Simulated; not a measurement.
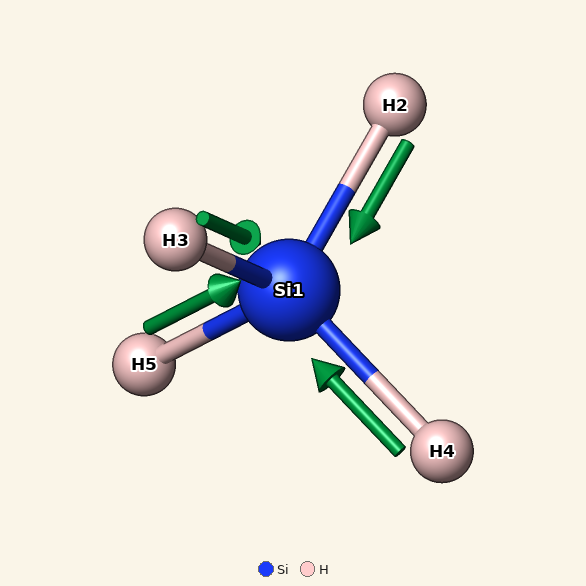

The arrows show one normal mode. Harmonic vibrations computed with RKS PBE0-D4/def2-TZVP at a stationary point of the same level.

**Describe the motion.**

Mostly in-phase stretching of 4 Si–H bonds.

**Estimate its harmonic wavenumber.**

2235 cm⁻¹; it is mode 6 of 9 counted from the lowest.

The PBE0-D4/def2-TZVP vibrational analysis behind this (5 atoms in its input) needed 5.5 s of wall time on 4 threads of Arm Neoverse V1. The host was shared, so the time is rough. The program was a development build.
